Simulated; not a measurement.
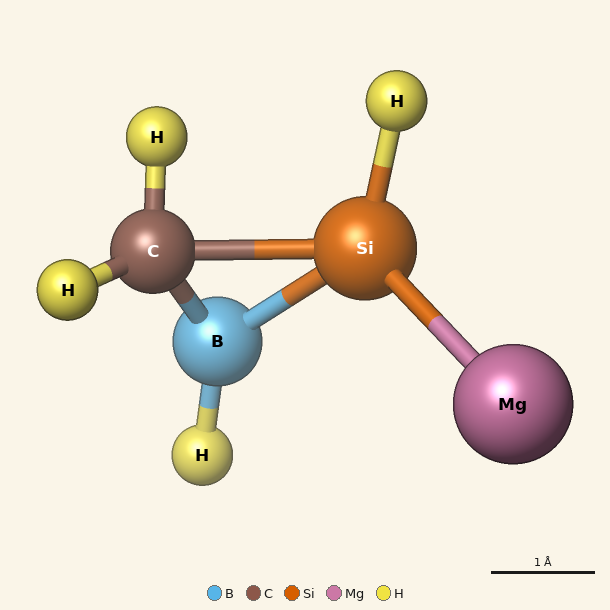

Distant atoms are faded towards the background colour. Charge +1, singlet. The computed structure is the end point of a PBE-D4/def2-SVP optimisation. No frequency run is at hand to confirm it as a minimum. Masses are those of the most abundant isotopes; constants are for the rigid equilibrium geometry.

Question: What kind of rotor is it, and what are its rotational constants in GHz?

Answer: An asymmetric top (C1): A = 10.9, B = 2.34, C = 2.24 GHz. Ray's parameter κ is −0.98, close to the prolate limit.

Timing: the calculation behind this (8 atoms in its input) took 22 s on 2 threads of Intel Xeon Platinum 8259CL. The host was shared with other jobs. The program was a development build.
